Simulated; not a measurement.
## Single-point calculation, with input and output: Au

The run: single-point calculation of Au (Fm-3m, 1 atom in the cell). Method and program: DFT, r2SCAN, plane waves, PAW, spin-orbit coupling.

Figures and captions count atoms from 1; the log counts them from 0 in places.

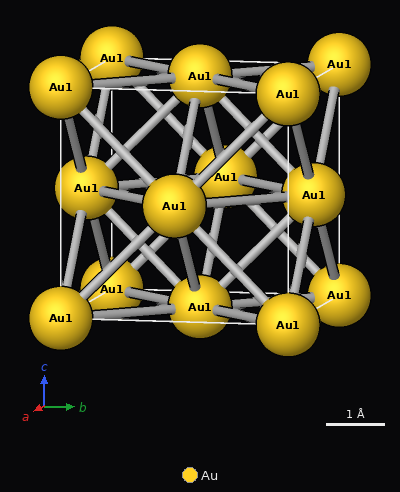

Fig. 1: The structure as given in the input (ball-and-stick view of the cell 4 times as large as that of the calculation, set on its symmetry axes, seen slightly off an axis; atoms are numbered from 1 in the order of the input). An atom can appear more than once, as a periodic image.

The input:
```yaml
crystal:
  lattice:
    - [0.0, 2.0399988786, 2.0399988786]
    - [2.0399988786, 0.0, 2.0399988786]
    - [2.0399988786, 2.0399988786, 0.0]
  atoms:
    - { symbol: Au, position: [0.0, 0.0, 0.0] }
basis:
  ecutwfc: 500
  ecutrho_ratio: 4
kpoints:
  mp_grid: { grid: [5, 5, 5] }
hamiltonian:
  xc: r2scan
scf:
  occupations: { method: gaussian, width: 0.05 }
  mixing: { algorithm: msr1, beta: 0.5 }
output:
  forces: true
  stress: true
  write_density: true
  write_potential: true
  elf: true
  volumetric_format: npy
magnetization:
  noncollinear: true
  spin_orbit: true
```

Hardware: 4 threads of Intel Xeon @ 2.50GHz (Skylake/Cascade Lake), 189 GiB of memory available, shared host.

Launch command:
```bash
dft run input.yaml --threads 4 --pin off --max-ram 9216MiB --backend cpu --events-out ev --progress --plain --runs-dir out
```

What the program printed:
```
Engine: dft, x86_64-unknown-linux-gnu
Pseudopotentials: kind: paw_fr
Pseudopotential: Au, paw_fr, valence charge 19, recommended cutoff 500 eV (meta_gga), Au.paw#standard-fr
Functional definition: r2SCAN
  parameter k0 = 0.174
  parameter k1 = 0.065
  parameter a1 = 4.9479
  exchange = r2scan_x(k0 = k0, k1 = k1, a1 = a1)
  correlation = r2scan_c
non-collinear run that drives no moment, with spin-orbit: no starting moment large enough to seed its density (crystal.atoms[].spin), no starting occupations that ask for one, no magnetisation constraint and no magnetic field, so the semilocal B_xc is pinned to zero
Crystal: 1 atoms, lattice volume = 16.979 Å³
Basis set: ecut = 500 eV, 411 PW (Γ), exchange–correlation on 96×96×96 points (64 copies of the dense FFT grid, shifted against one another)
Bands: 28, of which v1, the nominal top of the filled ones, is band 19 counted from 1 (18 counted from 0)
Symmetry: 48 space group operations + 48 with time reversal
Magnetic group: BNS 225.117 (UNI 1619), of the structure as read, at distance tolerance 2.6e-5 Å
k-points: 10 of 125
Projection manifold: j_resolved (fully-relativistic pseudo-atomic orbitals)
Non-local potential: Au, projectors of the file, l = 0: 3, l = 1: 4, l = 2: 4, l = 3: 2
PAW form: soft (Blöchl's): semilocal exchange-correlation on the pseudo side does not see the compensation charge
PAW frozen core: Au, regenerated for the run's functional (the file was generated under x = pbe(κ = 0.804, μ = 0.2195149727645171), c = pbe(β = 0.06672455060314922))
PAW one-centre angular grid: Au, 590 points (default); XC on 160 Gauss nodes
Initial density: superposition of atomic densities (chi_scale 0.1, normalization cell)
Initial wavefunctions: pseudopotential atomic-orbital guess
Functional: x = r2scan, c = r2scan; τ floored in thin density (d = 2e-4 eV/Å³)
iter 1 solved again at ethr=2.58e-3 eV; its pass at ethr=3.10e-3 eV (dr2=4.90e-1 eV) is discarded
SCF iter   1: F=—  HF=-13138.747338 eV  |F-HF|=—  |Δ(HF+E_count)|=         —  Δρ=5.13e-2  dr2=4.94e-1  dr2_τ=3.94e-3  dr2_m=0.00e0 (ungated)  ethr=2.58e-3  |M|=0.00e0 ∫|m|=0.00e0 μB  |m|>n=0.0e0 m-floor=0.0e0 τ_xc=0.0e0  β_m=0.50  ⟨swp⟩=1.1  Hψ=892  notcnv=0
preconditioner: auto → none  [insulator: Δε(μ)=2.826 eV  Ē_g=16.564 eV  σ=0.050 eV  W_gap=0.90  n_scr=8 (ndim 8)  ℏωp=29.9 eV  f_vac=0.000  D(μ)=1.99/eV (n_scr^D=26)  ε∞_Penn≈4.3]
SCF iter   2: F=—  HF=-13138.644054 eV  |F-HF|=—  |Δ(HF+E_count)|=   1.03e-1  Δρ=1.69e-2  dr2=2.22e-2  dr2_τ=5.33e-3  dr2_m=0.00e0 (ungated)  ethr=2.58e-3  |M|=0.00e0 ∫|m|=0.00e0 μB  |m|>n=0.0e0 m-floor=0.0e0 τ_xc=0.0e0  β_m=0.47  ⟨swp⟩=2.0  Hψ=234  notcnv=0
SCF iter   3: F=—  HF=-13138.645677 eV  |F-HF|=—  |Δ(HF+E_count)|=   1.62e-3  Δρ=6.86e-3  dr2=4.25e-3  dr2_τ=1.21e-4  dr2_m=0.00e0 (ungated)  ethr=1.17e-4  |M|=0.00e0 ∫|m|=0.00e0 μB  |m|>n=0.0e0 m-floor=0.0e0 τ_xc=0.0e0  β_m=0.66  ⟨swp⟩=2.8  Hψ=290  notcnv=0  defer=32
SCF iter   4: F=—  HF=-13138.647768 eV  |F-HF|=—  |Δ(HF+E_count)|=   2.09e-3  Δρ=1.49e-3  dr2=1.86e-4  dr2_τ=5.14e-6  dr2_m=0.00e0 (ungated)  ethr=2.24e-5  |M|=0.00e0 ∫|m|=0.00e0 μB  |m|>n=0.0e0 m-floor=0.0e0 τ_xc=0.0e0  β_m=0.83  ⟨swp⟩=2.6  Hψ=223  notcnv=0  defer=32
SCF iter   5: F=—  HF=-13138.647938 eV  |F-HF|=—  |Δ(HF+E_count)|=   1.70e-4  Δρ=1.37e-4  dr2=1.57e-6  dr2_τ=8.85e-8  dr2_m=0.00e0 (ungated)  ethr=9.78e-7  |M|=0.00e0 ∫|m|=0.00e0 μB  |m|>n=0.0e0 m-floor=0.0e0 τ_xc=0.0e0  β_m=0.81  ⟨swp⟩=2.0  Hψ=193  notcnv=0  defer=32
SCF iter   6: F=—  HF=-13138.647945 eV  |F-HF|=—  |Δ(HF+E_count)|=   7.24e-6  Δρ=1.11e-5  dr2=1.22e-8  dr2_τ=8.25e-10  dr2_m=0.00e0 (ungated)  ethr=5.26e-10  |M|=0.00e0 ∫|m|=0.00e0 μB  |m|>n=0.0e0 m-floor=0.0e0 τ_xc=0.0e0  β_m=0.87  ⟨swp⟩=11.8  Hψ=977  notcnv=0
SCF iter   7: F=-13138.647945 eV  HF=-13138.647945 eV  |F-HF|=2.18e-11  |Δ(HF+E_count)|=   1.77e-8  Δρ=1.58e-6  dr2=1.80e-10  dr2_τ=7.13e-12  dr2_m=0.00e0 (ungated)  ethr=6.42e-11  |M|=0.00e0 ∫|m|=0.00e0 μB  |m|>n=0.0e0 m-floor=0.0e0 τ_xc=0.0e0  ⟨swp⟩=4.4  Hψ=660  notcnv=0
SCF 1 converged in 7 iterations: F = -13138.647945 eV  dr2 = 1.80e-10
  greatest PAW one-centre occupation: 1.003 electrons in one spin orbital (limit 2), on the Au atom at site 0 (counted from 0), in its partial waves of l = 0
SCF converged after 7 iterations
Magnetization: |M| = 0.0000 μB,  M = (+0.0000, +0.0000, +0.0000) μB
Absolute magnetization: 0.0000 μB (∫|m|)
  site 0: m = (+0.0000, +0.0000, +0.0000) μB, |m| = 0.0000 μB  (R = 1.19 Å)
Free energy (F): -13138.647945 eV
Harris-Foulkes:  -13138.647945 eV  (|F-HF|=2.18e-11)
Internal energy: -13138.646620 eV  (E = F + TS)
E sigma→0 (E₀):  -13138.647283 eV
Entropy (-TS):   -0.001325 eV (-1.325 meV/atom)
Fermi energy:    19.461449 eV
--- Per-component energies (eV) ---
  E_band       = -230.673703
  E_kinetic    = 605.936883
  E_local      = -1697.915120  (includes V_loc(G=0)·N_el)
  E_nonlocal   = 62.432782
  E_hartree    = 727.294519
  E_xc         = -218.716570
  E_vxc        = -307.673714  (∫ρ·V_xc dr)
  E_paw        = -9696.729402  (= ΣΔE_a)
  E_vpaw       = -369.033893  (= ΣTr[D̂ρ^β])
  E_aug_tail   = 0.000669  (compensation charges beyond the density's cutoff)
  E_vtau       = 20.989037  (kinetic-family band-sum trace: ∫τ·v_τ [+ j·A + Jᵃ·Aᵃ] dr)
  E_ewald      = -2920.756535
  E_core_change = -0.193846  (= ΣΔE_core)
  E_smearing   = -0.001325  (= −TS)
  E_closure    = -0.000000  (closes the sum)
  Σ components = -13138.647945   (vs F -13138.647945, Δ=0.00e0)
--- Forces (eV/Å), atoms counted from 1 ---
  atom   1  Au    -0.00000000     0.00000000     0.00000000
  max |Σ_I F_I| component: 2.26e-29 eV/Å
--- Stress (GPa, compression-positive) ---
        3.146184      -0.000000      -0.000000
        0.000000       3.146184       0.000000
       -0.000000      -0.000000       3.146184
  P = ⅓ Tr σ = 3.1462 GPa (31.462 kbar)
--- Band table (eV; the first three rows and the last of 10) ---
  k-point 0: bands = ["-86.8558", "-86.8558", "-49.8139", "-49.8139", "-33.4212", "-33.4212", "-33.4212", "-33.4212", "10.4760", "10.4760", "15.0229", "15.0229", "15.0229", "15.0229", "16.2241", "16.2241", "17.4585", "17.4585", "17.4585", "17.4585", "35.7330", "35.7330", "38.9982", "38.9982", "40.1199", "40.1199", "40.1199", "40.1199"]
  k-point 1: bands = ["-86.8512", "-86.8512", "-49.8310", "-49.8310", "-33.5009", "-33.5009", "-33.4377", "-33.4377", "11.7759", "11.7759", "15.0515", "15.0515", "15.1357", "15.1357", "16.4994", "16.4994", "17.1941", "17.1941", "17.6684", "17.6684", "34.1219", "34.1219", "36.9859", "36.9859", "40.4268", "40.4268", "41.5412", "41.5412"]
  k-point 2: bands = ["-86.8436", "-86.8436", "-49.8587", "-49.8587", "-33.6279", "-33.6279", "-33.4642", "-33.4642", "12.8913", "12.8913", "14.9571", "14.9571", "16.1707", "16.1707", "17.5086", "17.5086", "18.3461", "18.3461", "18.6329", "18.6329", "26.2260", "26.2260", "35.5731", "35.5731", "38.2497", "38.2497", "39.8224", "39.8224"]
  k-point 9: bands = ["-86.8390", "-86.8390", "-49.8754", "-49.8754", "-33.6340", "-33.6340", "-33.5517", "-33.5517", "14.2384", "14.2384", "14.4540", "14.4540", "15.4136", "15.4136", "17.4489", "17.4489", "18.4376", "18.4376", "22.7421", "22.7421", "27.7972", "27.7972", "29.3078", "29.3078", "32.5638", "32.5638", "42.3466", "42.3466"]
```

File rho_z.tsv:
```
# z_ang	rho[e/angstrom^3]	m_x[e/angstrom^3]	m_y[e/angstrom^3]	m_z[e/angstrom^3]	m_norm[e/angstrom^3]
# format = dft-planar-average/11
# lattice	0.000000000	2.039998879	2.039998879
# lattice	2.039998879	0.000000000	2.039998879
# lattice	2.039998879	2.039998879	0.000000000
# sites	1
# site	79	0.000000000	0.000000000	0.000000000
0.000000	2.360220e0	0.000000e0	0.000000e0	0.000000e0	0.000000e0
0.120208	2.299566e0	0.000000e0	0.000000e0	0.000000e0	0.000000e0
0.240416	2.127536e0	0.000000e0	0.000000e0	0.000000e0	0.000000e0
0.360624	1.870847e0	0.000000e0	0.000000e0	0.000000e0	0.000000e0
0.480832	1.564383e0	0.000000e0	0.000000e0	0.000000e0	0.000000e0
0.601040	1.243653e0	0.000000e0	0.000000e0	0.000000e0	0.000000e0
0.721249	9.412034e-1	0.000000e0	0.000000e0	0.000000e0	0.000000e0
0.841457	6.828581e-1	0.000000e0	0.000000e0	0.000000e0	0.000000e0
0.961665	4.869173e-1	0.000000e0	0.000000e0	0.000000e0	0.000000e0
1.081873	3.608204e-1	0.000000e0	0.000000e0	0.000000e0	0.000000e0
1.202081	2.917687e-1	0.000000e0	0.000000e0	0.000000e0	0.000000e0
1.322289	2.563128e-1	0.000000e0	0.000000e0	0.000000e0	0.000000e0
1.442497	2.442776e-1	0.000000e0	0.000000e0	0.000000e0	0.000000e0
1.562705	2.563128e-1	0.000000e0	0.000000e0	0.000000e0	0.000000e0
1.682913	2.917687e-1	0.000000e0	0.000000e0	0.000000e0	0.000000e0
1.803121	3.608204e-1	0.000000e0	0.000000e0	0.000000e0	0.000000e0
1.923329	4.869173e-1	0.000000e0	0.000000e0	0.000000e0	0.000000e0
2.043537	6.828581e-1	0.000000e0	0.000000e0	0.000000e0	0.000000e0
2.163746	9.412034e-1	0.000000e0	0.000000e0	0.000000e0	0.000000e0
2.283954	1.243653e0	0.000000e0	0.000000e0	0.000000e0	0.000000e0
2.404162	1.564383e0	0.000000e0	0.000000e0	0.000000e0	0.000000e0
2.524370	1.870847e0	0.000000e0	0.000000e0	0.000000e0	0.000000e0
2.644578	2.127536e0	0.000000e0	0.000000e0	0.000000e0	0.000000e0
2.764786	2.299566e0	0.000000e0	0.000000e0	0.000000e0	0.000000e0
```

File v_z.tsv:
```
# z_ang	v_es[eV]	v_tot[eV]	b_x[eV]	b_y[eV]	b_z[eV]
# format = dft-planar-average/11
# xc	r2scan
# density_cutoff_ev	2000
# datasets	Au=:simpson_from_first_knot:soft:shift=0
# lattice	0.000000000	2.039998879	2.039998879
# lattice	2.039998879	0.000000000	2.039998879
# lattice	2.039998879	2.039998879	0.000000000
# sites	1
# site	79	0.000000000	0.000000000	0.000000000
0.000000	3.631253e0	-1.384263e1	0.000000e0	0.000000e0	0.000000e0
0.120208	3.846124e0	-1.352656e1	0.000000e0	0.000000e0	0.000000e0
0.240416	4.498455e0	-1.255402e1	0.000000e0	0.000000e0	0.000000e0
0.360624	5.605550e0	-1.092173e1	0.000000e0	0.000000e0	0.000000e0
0.480832	7.177283e0	-8.655209e0	0.000000e0	0.000000e0	0.000000e0
0.601040	9.191757e0	-5.757965e0	0.000000e0	0.000000e0	0.000000e0
0.721249	1.156452e1	-2.362588e0	0.000000e0	0.000000e0	0.000000e0
0.841457	1.411791e1	1.196849e0	0.000000e0	0.000000e0	0.000000e0
0.961665	1.657518e1	4.585190e0	0.000000e0	0.000000e0	0.000000e0
1.081873	1.861794e1	7.499206e0	0.000000e0	0.000000e0	0.000000e0
1.202081	2.001724e1	9.572350e0	0.000000e0	0.000000e0	0.000000e0
1.322289	2.075634e1	1.063854e1	0.000000e0	0.000000e0	0.000000e0
1.442497	2.097535e1	1.092860e1	0.000000e0	0.000000e0	0.000000e0
1.562705	2.075634e1	1.063854e1	0.000000e0	0.000000e0	0.000000e0
1.682913	2.001724e1	9.572350e0	0.000000e0	0.000000e0	0.000000e0
1.803121	1.861794e1	7.499206e0	0.000000e0	0.000000e0	0.000000e0
1.923329	1.657518e1	4.585190e0	0.000000e0	0.000000e0	0.000000e0
2.043537	1.411791e1	1.196849e0	0.000000e0	0.000000e0	0.000000e0
2.163746	1.156452e1	-2.362588e0	0.000000e0	0.000000e0	0.000000e0
2.283954	9.191757e0	-5.757965e0	0.000000e0	0.000000e0	0.000000e0
2.404162	7.177283e0	-8.655209e0	0.000000e0	0.000000e0	0.000000e0
2.524370	5.605550e0	-1.092173e1	0.000000e0	0.000000e0	0.000000e0
2.644578	4.498455e0	-1.255402e1	0.000000e0	0.000000e0	0.000000e0
2.764786	3.846124e0	-1.352656e1	0.000000e0	0.000000e0	0.000000e0
```

Key numbers:

| quantity | value |
| --- | --- |
| outcome | converged |
| space group (tolerance 0.01 Å) | Fm-3m (225) |
| electrons treated | 19 |
| free energy | −13138.6479 eV |
| Fermi energy | 19.461 eV |
| net moment of the cell | 0.00 μB |
| integrated absolute moment | 0.00 μB |
| pressure | 3.15 GPa |
| largest force (length of the vector) | under 0.001 eV/Å |
| wall time | 3 s (CPU time 8.1 s) |
| peak memory | 0.42 GiB |

Remarks:

Settings chosen away from the usual ones: scf.mixing.algorithm = "msr1", scf.mixing.beta = 0.5, kpoints.mp_grid.grid = [5, 5, 5]. These settings are looser than, or depart from, a standard set-up, so the numbers are not reference values for this system.
